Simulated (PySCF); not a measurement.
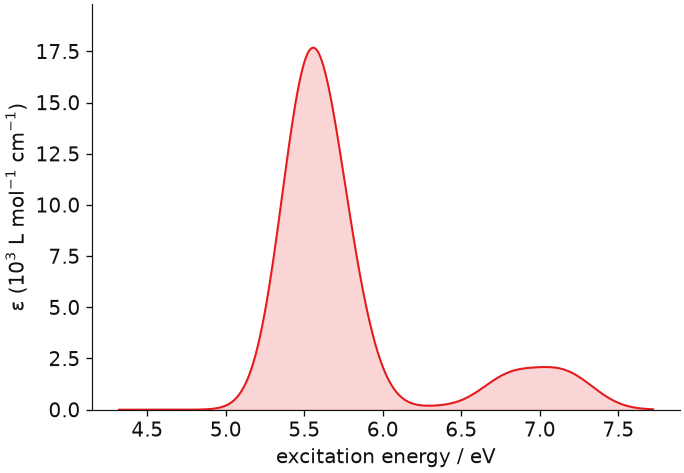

Computed absorption of C₆H₁₂N₂, SMILES C=CN1NCC[C@@H]1C. Vertical TDDFT excitations, ωB97X-D/def2-SVPD (IEF-PCM cyclohexane) in PySCF, at a PBE0-D3(BJ)/def2-SVP geometry (no frequency check). Only the first 6 singlet excitations are included; each is broadened by a Gaussian of 1/e half-width 0.25 eV.

Which of the computed transitions is the brightest, and what character does the calculation give it?

S1 at 5.52 eV (225 nm), f = 0.231, mainly HOMO → LUMO (61 %).

Where is the maximum of the broadened curve, and how high is it?

At about 5.6 eV (223 nm), with ε near 18000 L mol⁻¹ cm⁻¹.

List the transitions behind the spectrum.

```csv
state,E (eV),λ (nm),f,main character
S1,5.52,225,0.231,HOMO → LUMO (61 %)
S2,5.74,216,0.079,HOMO → LUMO+1 (63 %)
S3,6.35,195,0.002,HOMO → LUMO+2 (47 %)
S4,6.80,182,0.023,HOMO → LUMO+3 (36 %)
S5,7.07,175,0.015,HOMO → LUMO+4 (69 %)
S6,7.22,172,0.015,HOMO → LUMO+6 (36 %)
```

Caveats: one conformer of a flexible molecule; core orbitals are frozen in the response.

Cost: the TDDFT wB97X-D/def2-SVPD run behind this (20 atoms in its input) needed 62 s of wall time on one thread of Arm Neoverse V1, with a peak memory of 1.3 GiB. The host was shared, so the time is rough.
